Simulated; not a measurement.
Run report: InP, single-point calculation

The run: single-point calculation of InP (2 atoms in the cell). Method and program: DFT, HSE06, plane waves, PAW.

The structure was built on a prototype by a generator. The geometry comes from this level: r2SCAN.

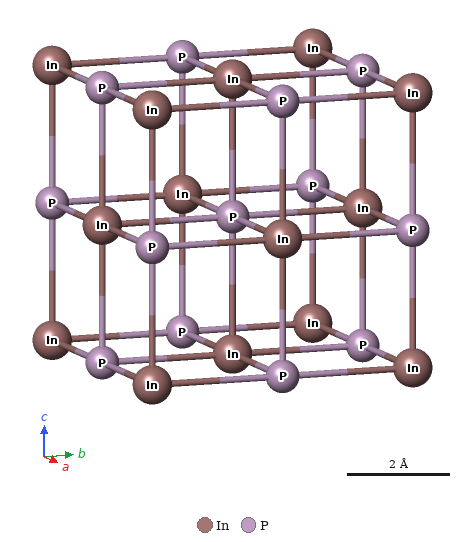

The structure (ball-and-stick view of the cell 4 times as large as that of the calculation, set on its symmetry axes, seen slightly off an axis).

### Outcome

```tsv
quantity	value
outcome	refused by the program
space group (tolerance 0.01 Å)	Fm-3m (225)
hardware	4 threads of Arm Neoverse V1, 112 GiB of memory available, shared host
```

### What went wrong

Some settings of this run were drawn to be unusual or wrong. The program refused the input: “invalid value for `basis.ecutwfc`: must be finite and > 0; got -100 eV”

### The input
```yaml
crystal:
  lattice:
    - [0.0, 2.7453630729, 2.7453630729]
    - [2.7453630729, 0.0, 2.7453630729]
    - [2.7453630729, 2.7453630729, 0.0]
  atoms:
    - { symbol: In, position: [0.0, 0.0, 0.0] }
    - { symbol: P, position: [0.5, 0.5, 0.5] }
kpoints:
  mp_grid: { grid: [4, 4, 4] }
hamiltonian:
  xc: hse06
scf:
  occupations: { method: fermi_dirac, width: 0.02 }
  n_extra_bands: 4
  max_iter: 59
output:
  forces: true
  stress: true
  eigenvalues: true
basis:
  ecutwfc: -100
```

Run as:
```bash
dft run input.yaml --threads 4 --pin off --max-ram 3686MiB --backend cpu --events-out ev --progress --plain --runs-dir out
```

### Output
```
Error: invalid value for `basis.ecutwfc`: must be finite and > 0; got -100 eV
```

The run behind this (2 atoms in its input) lasted 0.66 s of wall time on 4 threads of Arm Neoverse V1. The machine was shared, so the time is rough. The program was a development build.
